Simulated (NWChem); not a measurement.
Energy and gradient calculation, with input and output: CH$_{4}$AlClS (part 3 of 4)

Continued. System: CH$_{4}$AlClS, SMILES C[S][AlH][Cl]. Method: B3LYP/3-21G, RKS (NWChem 7.3.0). The geometry comes from this level: PBE0-D4/def2-TZVP.

Geometry of the input (Å):
```
C  -1.0039  0.8248  -0.5673
S  -0.8181  -0.9609  -0.2451
Al 1.1546  -0.9860  0.6295
Cl 1.9414  -2.8299  1.2258
H  -0.1237  1.3898  -0.2587
H  -1.1634  0.9711  -1.6345
H  -1.8706  1.1895  -0.0182
H  1.9756  0.3444  0.8127
```

**What the program printed, continued**
```
 Vector   36  Occ=0.000000D+00  E= 1.626257D-01
              MO Center=  5.5D-01, -5.4D-01,  2.9D-01, r^2= 6.3D+00
   Bfn.  Coefficient  Atom+Function         Bfn.  Coefficient  Atom+Function
  ----- ------------  ---------------      ----- ------------  ---------------
     6      1.296708  1 C  s                 34      1.190845  3 Al py
    50     -1.084508  5 H  s                 56     -1.032044  8 H  s
    28      0.662162  3 Al s                 21     -0.515018  2 S  py
    45      0.506915  4 Cl s                 30      0.411298  3 Al py
     7      0.323644  1 C  px                29      0.315589  3 Al px

 Vector   37  Occ=0.000000D+00  E= 1.900878D-01
              MO Center=  3.7D-01, -6.0D-01,  2.3D-01, r^2= 6.9D+00
   Bfn.  Coefficient  Atom+Function         Bfn.  Coefficient  Atom+Function
  ----- ------------  ---------------      ----- ------------  ---------------
    32      1.733490  3 Al s                 28     -1.403652  3 Al s
     6      1.115126  1 C  s                 50     -0.861272  5 H  s
    52     -0.636261  6 H  s                 54     -0.634556  7 H  s
     8      0.553956  1 C  py                30      0.477279  3 Al py
    19     -0.410134  2 S  s                 33     -0.343099  3 Al px

 Vector   38  Occ=0.000000D+00  E= 1.992907D-01
              MO Center=  1.2D+00, -9.3D-01,  6.4D-01, r^2= 5.5D+00
   Bfn.  Coefficient  Atom+Function         Bfn.  Coefficient  Atom+Function
  ----- ------------  ---------------      ----- ------------  ---------------
    35     -1.170688  3 Al pz                31      1.159421  3 Al pz
    33      0.516276  3 Al px                29     -0.509780  3 Al px
    27     -0.261087  3 Al pz                30      0.157828  3 Al py
    34     -0.158345  3 Al py                25      0.114804  3 Al px
    22      0.091471  2 S  pz                48      0.076739  4 Cl pz

 Vector   39  Occ=0.000000D+00  E= 2.293323D-01
              MO Center=  8.6D-01, -3.3D-01,  4.1D-01, r^2= 5.4D+00
   Bfn.  Coefficient  Atom+Function         Bfn.  Coefficient  Atom+Function
  ----- ------------  ---------------      ----- ------------  ---------------
    50      1.271449  5 H  s                 30      1.189749  3 Al py
    34     -0.917681  3 Al py                 6     -0.591452  1 C  s
    29      0.520685  3 Al px                 7     -0.485870  1 C  px
     8     -0.458436  1 C  py                56     -0.368338  8 H  s
    20      0.344289  2 S  px                26     -0.247237  3 Al py

 Vector   40  Occ=0.000000D+00  E= 2.562268D-01
              MO Center=  8.6D-01, -7.8D-01,  4.7D-01, r^2= 5.3D+00
   Bfn.  Coefficient  Atom+Function         Bfn.  Coefficient  Atom+Function
  ----- ------------  ---------------      ----- ------------  ---------------
    29      1.252880  3 Al px                33     -1.056682  3 Al px
    30     -0.685457  3 Al py                31      0.645121  3 Al pz
    34      0.609054  3 Al py                35     -0.547968  3 Al pz
    32      0.543689  3 Al s                 20      0.439392  2 S  px
    28     -0.422716  3 Al s                  7     -0.399320  1 C  px

 Vector   41  Occ=0.000000D+00  E= 5.074515D-01
              MO Center= -1.3D+00, -1.0D+00, -4.6D-01, r^2= 2.8D+00
   Bfn.  Coefficient  Atom+Function         Bfn.  Coefficient  Atom+Function
  ----- ------------  ---------------      ----- ------------  ---------------
    19      1.393854  2 S  s                 15     -1.155796  2 S  s
    16      0.881262  2 S  px                20     -0.868417  2 S  px
    22     -0.431300  2 S  pz                18      0.386867  2 S  pz
    21      0.357752  2 S  py                 8      0.338238  1 C  py
    45     -0.268332  4 Cl s                 12     -0.248728  2 S  px

 Vector   42  Occ=0.000000D+00  E= 5.376881D-01
              MO Center= -5.7D-01, -1.1D+00, -1.1D-01, r^2= 3.7D+00
   Bfn.  Coefficient  Atom+Function         Bfn.  Coefficient  Atom+Function
  ----- ------------  ---------------      ----- ------------  ---------------
    22     -1.122693  2 S  pz                18      1.101272  2 S  pz
    20      0.495648  2 S  px                16     -0.486232  2 S  px
    44     -0.321006  4 Cl pz                14     -0.308640  2 S  pz
    48      0.265741  4 Cl pz                35      0.222920  3 Al pz
    21     -0.150157  2 S  py                17      0.147635  2 S  py

 Vector   43  Occ=0.000000D+00  E= 5.448798D-01
              MO Center=  6.4D-01, -2.3D+00,  5.8D-01, r^2= 6.4D+00
   Bfn.  Coefficient  Atom+Function         Bfn.  Coefficient  Atom+Function
  ----- ------------  ---------------      ----- ------------  ---------------
    21      1.347873  2 S  py                17     -0.939276  2 S  py
    41     -0.757919  4 Cl s                 45      0.608643  4 Cl s
    47     -0.564540  4 Cl py                43      0.500336  4 Cl py
    46      0.394206  4 Cl px                 6     -0.375907  1 C  s
    33     -0.338859  3 Al px                 8      0.307057  1 C  py

 Vector   44  Occ=0.000000D+00  E= 6.071326D-01
              MO Center=  5.6D-01, -2.1D+00,  5.2D-01, r^2= 7.2D+00
   Bfn.  Coefficient  Atom+Function         Bfn.  Coefficient  Atom+Function
  ----- ------------  ---------------      ----- ------------  ---------------
    21      1.456975  2 S  py                45     -1.205687  4 Cl s
    19      0.989710  2 S  s                 41      0.916871  4 Cl s
    17     -0.779294  2 S  py                34     -0.687009  3 Al py
    43     -0.636962  4 Cl py                 6     -0.602095  1 C  s
    47      0.603706  4 Cl py                28     -0.519350  3 Al s

 Vector   45  Occ=0.000000D+00  E= 6.163379D-01
              MO Center=  1.7D+00, -2.6D+00,  1.1D+00, r^2= 4.0D+00
   Bfn.  Coefficient  Atom+Function         Bfn.  Coefficient  Atom+Function
  ----- ------------  ---------------      ----- ------------  ---------------
    48     -1.142361  4 Cl pz                44      1.067678  4 Cl pz
    46      0.504156  4 Cl px                22     -0.486235  2 S  pz
    42     -0.470818  4 Cl px                35      0.380390  3 Al pz
    18      0.354671  2 S  pz                40     -0.303880  4 Cl pz
    20      0.216252  2 S  px                 9      0.184928  1 C  pz

 Vector   46  Occ=0.000000D+00  E= 6.427541D-01
              MO Center=  7.9D-01, -1.7D+00,  5.7D-01, r^2= 6.0D+00
   Bfn.  Coefficient  Atom+Function         Bfn.  Coefficient  Atom+Function
  ----- ------------  ---------------      ----- ------------  ---------------
    19      1.544938  2 S  s                 15     -1.028727  2 S  s
    20      0.870706  2 S  px                32     -0.792419  3 Al s
    42     -0.724897  4 Cl px                46      0.714660  4 Cl px
    16     -0.599257  2 S  px                45      0.460544  4 Cl s
    22      0.398457  2 S  pz                47      0.398251  4 Cl py

 Vector   47  Occ=0.000000D+00  E= 6.899636D-01
              MO Center=  8.3D-01, -1.4D+00,  5.4D-01, r^2= 7.3D+00
   Bfn.  Coefficient  Atom+Function         Bfn.  Coefficient  Atom+Function
  ----- ------------  ---------------      ----- ------------  ---------------
    19      2.664850  2 S  s                 15     -1.405652  2 S  s
    47     -0.899411  4 Cl py                20      0.880532  2 S  px
    33      0.851825  3 Al px                 8      0.765640  1 C  py
    43      0.695559  4 Cl py                46     -0.620365  4 Cl px
    32     -0.598051  3 Al s                 45     -0.567498  4 Cl s

 Vector   48  Occ=0.000000D+00  E= 7.100700D-01
              MO Center=  6.1D-01, -1.4D+00,  4.5D-01, r^2= 6.6D+00
   Bfn.  Coefficient  Atom+Function         Bfn.  Coefficient  Atom+Function
  ----- ------------  ---------------      ----- ------------  ---------------
    45      1.650785  4 Cl s                 41     -1.197923  4 Cl s
    19      1.084400  2 S  s                 32     -1.008775  3 Al s
    46     -0.808585  4 Cl px                47      0.774130  4 Cl py
     7      0.718766  1 C  px                15     -0.624726  2 S  s
    42      0.587743  4 Cl px                43     -0.469419  4 Cl py

 Vector   49  Occ=0.000000D+00  E= 7.175284D-01
              MO Center= -7.8D-01,  6.6D-01, -4.5D-01, r^2= 2.5D+00
   Bfn.  Coefficient  Atom+Function         Bfn.  Coefficient  Atom+Function
  ----- ------------  ---------------      ----- ------------  ---------------
     9      1.425902  1 C  pz                 5     -0.755583  1 C  pz
     7     -0.631635  1 C  px                53     -0.459873  7 H  s
    51      0.455771  6 H  s                 22     -0.350712  2 S  pz
     3      0.333893  1 C  px                54     -0.203232  7 H  s
    52      0.201157  6 H  s                  8      0.198014  1 C  py

 Vector   50  Occ=0.000000D+00  E= 7.701220D-01
              MO Center= -8.0D-01,  7.4D-01, -4.7D-01, r^2= 3.2D+00
   Bfn.  Coefficient  Atom+Function         Bfn.  Coefficient  Atom+Function
  ----- ------------  ---------------      ----- ------------  ---------------
     8      1.376996  1 C  py                 4     -0.875142  1 C  py
    15      0.815810  2 S  s                 19     -0.818136  2 S  s
    20     -0.767538  2 S  px                32      0.488255  3 Al s
     6      0.469475  1 C  s                 49     -0.421587  5 H  s
    33     -0.371509  3 Al px                50     -0.364202  5 H  s

 Vector   51  Occ=0.000000D+00  E= 8.222332D-01
              MO Center= -1.8D-01, -3.0D-01, -4.9D-02, r^2= 7.1D+00
   Bfn.  Coefficient  Atom+Function         Bfn.  Coefficient  Atom+Function
  ----- ------------  ---------------      ----- ------------  ---------------
    45      2.038115  4 Cl s                  7     -1.317083  1 C  px
    41     -1.286884  4 Cl s                 34      0.848564  3 Al py
     3      0.696748  1 C  px                32     -0.688388  3 Al s
    47      0.675931  4 Cl py                20      0.641936  2 S  px
     9     -0.578434  1 C  pz                19      0.519563  2 S  s

 Vector   52  Occ=0.000000D+00  E= 1.019146D+00
              MO Center= -1.5D+00,  1.1D+00, -8.0D-01, r^2= 1.9D+00
   Bfn.  Coefficient  Atom+Function         Bfn.  Coefficient  Atom+Function
  ----- ------------  ---------------      ----- ------------  ---------------
    52      1.247522  6 H  s                 54     -1.245455  7 H  s
     9      0.839724  1 C  pz                51     -0.810527  6 H  s
    53      0.808201  7 H  s                  5     -0.679605  1 C  pz
     7     -0.367271  1 C  px                 3      0.297214  1 C  px
    18     -0.117383  2 S  pz                 8      0.112379  1 C  py

 Vector   53  Occ=0.000000D+00  E= 1.031070D+00
              MO Center= -1.1D+00,  1.1D+00, -6.5D-01, r^2= 2.6D+00
   Bfn.  Coefficient  Atom+Function         Bfn.  Coefficient  Atom+Function
  ----- ------------  ---------------      ----- ------------  ---------------
    50      1.046118  5 H  s                 52     -0.934370  6 H  s
    54     -0.935731  7 H  s                 51      0.757675  6 H  s
    53      0.757834  7 H  s                  7     -0.708498  1 C  px
    19      0.622046  2 S  s                  3      0.564857  1 C  px
    49     -0.516092  5 H  s                 21      0.499778  2 S  py

 Vector   54  Occ=0.000000D+00  E= 1.055668D+00
              MO Center= -2.3D-01,  9.3D-01, -2.4D-01, r^2= 3.3D+00
   Bfn.  Coefficient  Atom+Function         Bfn.  Coefficient  Atom+Function
  ----- ------------  ---------------      ----- ------------  ---------------
    50      1.343444  5 H  s                 49     -1.039839  5 H  s
    45     -0.901763  4 Cl s                  8     -0.780774  1 C  py
    34     -0.747359  3 Al py                19     -0.659073  2 S  s
    56      0.602337  8 H  s                 41      0.525574  4 Cl s
     4      0.520580  1 C  py                53     -0.379298  7 H  s

 Vector   55  Occ=0.000000D+00  E= 1.136191D+00
              MO Center=  1.7D+00,  4.1D-01,  7.0D-01, r^2= 2.7D+00
   Bfn.  Coefficient  Atom+Function         Bfn.  Coefficient  Atom+Function
  ----- ------------  ---------------      ----- ------------  ---------------
    56      1.944990  8 H  s                 55     -1.314023  8 H  s
    34     -0.736189  3 Al py                50     -0.599845  5 H  s
    33     -0.549735  3 Al px                32     -0.463391  3 Al s
    21      0.452782  2 S  py                 8      0.377563  1 C  py
    49      0.361020  5 H  s                  7      0.331213  1 C  px

 Vector   56  Occ=0.000000D+00  E= 1.714523D+00
              MO Center= -9.8D-01,  7.4D-01, -5.5D-01, r^2= 1.8D+00
   Bfn.  Coefficient  Atom+Function         Bfn.  Coefficient  Atom+Function
  ----- ------------  ---------------      ----- ------------  ---------------
     6      3.995330  1 C  s                  2     -2.037678  1 C  s
    19     -1.132338  2 S  s                 50     -0.861162  5 H  s
    52     -0.680589  6 H  s                 54     -0.679999  7 H  s
    21     -0.594453  2 S  py                15      0.247770  2 S  s
    17     -0.205698  2 S  py                51     -0.200088  6 H  s

     ---------------------------------------------
      Total Density - Mulliken Population Analysis
     ---------------------------------------------

    Atom       Charge   Shell Charges
 -----------   ------   -------------------------------------------------------
    1 C    6     6.86   1.99  0.36  1.65  1.22  1.64
    2 S   16    16.15   2.00  1.96  5.87  1.04  2.50  0.93  1.86
    3 Al  13    12.20   2.00  1.98  5.86  0.76  1.25  0.18  0.17
    4 Cl  17    17.40   2.00  1.95  5.90  1.16  3.08  0.90  2.41
    5 H    1     0.75   0.47  0.28
    6 H    1     0.75   0.47  0.28
    7 H    1     0.75   0.47  0.28
    8 H    1     1.14   0.41  0.73

     -------------------------------------------
      Total Density - Lowdin Population Analysis
     -------------------------------------------

    Atom       Charge   Shell Charges
 -----------   ------   -------------------------------------------------------
    1 C    6     6.37   1.97  0.44  1.56  0.62  1.79
    2 S   16    16.05   2.00  1.95  5.81  0.94  2.41  0.77  2.17
    3 Al  13    12.62   2.00  1.96  5.81  0.60  1.22  0.38  0.66
    4 Cl  17    17.22   2.00  1.95  5.84  1.03  2.96  0.84  2.60
    5 H    1     0.88   0.46  0.42
    6 H    1     0.88   0.47  0.41
    7 H    1     0.88   0.47  0.41
    8 H    1     1.10   0.43  0.67

 center of mass
 --------------
 x =   1.02512473 y =  -2.44841734 z =   0.75790019

 moments of inertia (a.u.)
 ------------------
         780.559581787341         475.752798057640        -341.938406575052
         475.752798057640         830.275729478657         288.188306344703
        -341.938406575052         288.188306344703        1219.746877943093

     Multipole analysis of the density
     ---------------------------------

     L   x y z        total         alpha         beta         nuclear
     -   - - -        -----         -----         ----         -------
     0   0 0 0     -0.000000    -28.000000    -28.000000     56.000000

     1   1 0 0     -0.126019    -26.253194    -26.253194     52.380370
     1   0 1 0      1.356556     64.415995     64.415995   -127.475435
     1   0 0 1     -0.238510    -19.581543    -19.581543     38.924576

     2   2 0 0    -37.598618   -209.726845   -209.726845    381.855072
     2   1 1 0      0.915837    185.142291    185.142291   -369.368745
     2   1 0 1     -2.078099   -108.355346   -108.355346    214.632594
     2   0 2 0    -41.765947   -328.071922   -328.071922    614.377897
     2   0 1 1      1.530670    121.766980    121.766980   -242.003291
     2   0 0 2    -34.285257    -83.184030    -83.184030    132.082804

            General Information
            -------------------
          SCF calculation type: DFT
          Wavefunction type:  closed shell.
          No. of atoms     :     8
          No. of electrons :    56
           Alpha electrons :    28
            Beta electrons :    28
          Charge           :     0
          Spin multiplicity:     1
          Use of symmetry is: off; symmetry adaption is: off
          Maximum number of iterations: 100
          AO basis - number of functions:    56
                     number of shells:    34
          Convergence on energy requested:  1.00D-08
          Convergence on density requested:  1.00D-05
          Convergence on gradient requested:  5.00D-04

              XC Information
              --------------
                         B3LYP Method XC Potential
                     Hartree-Fock (Exact) Exchange  0.200
                        Slater Exchange Functional  0.800 local
                    Becke 1988 Exchange Functional  0.720 non-local
              Lee-Yang-Parr Correlation Functional  0.810
                  VWN I RPA Correlation Functional  0.190 local

             Grid Information
             ----------------
          Grid used for XC integration:  xfine
          Radial quadrature: Mura-Knowles
          Angular quadrature: Lebedev.
          Tag              B.-S. Rad. Rad. Pts. Rad. Cut. Ang. Pts.
          ---              ---------- --------- --------- ---------
          C                   0.70      100          12.0      1454
          S                   1.00      125          10.0      1454
          Al                  1.25      125          10.0      1454
          Cl                  1.00      125          13.0      1454
          H                   0.35      100          13.0      1202
          Grid pruning is: on
          Number of quadrature shells:   875
          Spatial weights used:  Erf1

          Convergence Information
          -----------------------
          Convergence aids based upon iterative change in
          total energy or number of iterations.
          Levelshifting, if invoked, occurs when the
          HOMO/LUMO gap drops below (HL_TOL):  1.00D-02
          DIIS, if invoked, will attempt to extrapolate
          using up to (NFOCK): 10 stored Fock matrices.

                    Damping( 0%)  Levelshifting(0.5)       DIIS
                  --------------- ------------------- ---------------
          dE  on:    start            ASAP                start
          dE off:    2 iters        100 iters           100 iters

      Screening Tolerance Information
      -------------------------------
          Density screening/tol_rho:  1.00D-11
          AO Gaussian exp screening on grid/accAOfunc:  18
          CD Gaussian exp screening on grid/accCDfunc:  20
          XC Gaussian exp screening on grid/accXCfunc:  20
          Schwarz screening/accCoul:  1.00D-09

                            NWChem DFT Gradient Module
                            --------------------------

  charge          =   0.00
  wavefunction    = closed shell

                         DFT ENERGY GRADIENTS

    atom               coordinates                        gradient
                 x          y          z           x          y          z
   1 C      -1.897096   1.558646  -1.072042    0.005137  -0.031579   0.006557
   2 S      -1.545985  -1.815838  -0.463172    0.016280   0.030831   0.003042
   3 Al      2.181878  -1.863270   1.189583   -0.007236  -0.021806  -0.000262
   4 Cl      3.668714  -5.347736   2.316426   -0.013081   0.028846  -0.009668
   5 H      -0.233759   2.626341  -0.488872   -0.000505  -0.002233   0.000066
   6 H      -2.198507   1.835113  -3.088757    0.000382  -0.000380   0.000831
   7 H      -3.534921   2.247829  -0.034393    0.000834  -0.000528  -0.000198
   8 H       3.733343   0.650822   1.535780   -0.001810  -0.003151  -0.000368

                 ----------------------------------------
                 |  Time  |  1-e(secs)   |  2-e(secs)   |
                 ----------------------------------------
                 |  CPU   |       0.00   |       0.87   |
                 ----------------------------------------
                 |  WALL  |       0.00   |       0.87   |
                 ----------------------------------------

 Task  times  cpu:        9.3s     wall:        9.3s
 Total times  cpu:        9.4s     wall:        9.4s
```

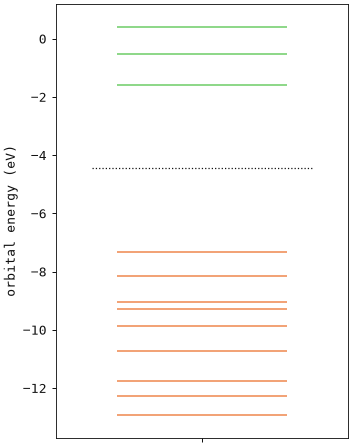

*Orbital energies near the frontier; the dotted line parts filled from empty levels, and levels within 0.02 eV of each other stand side by side.*

Highest filled −7.31 eV, lowest empty −1.58 eV, 5.73 eV apart.

Timing: the NWChem run behind this (8 atoms in its input) took 9.9 s of wall time on one thread of AMD EPYC 9R45 (Zen 5). Launch command: `nwchem struct.nw > struct.out`. The host was shared with other jobs.
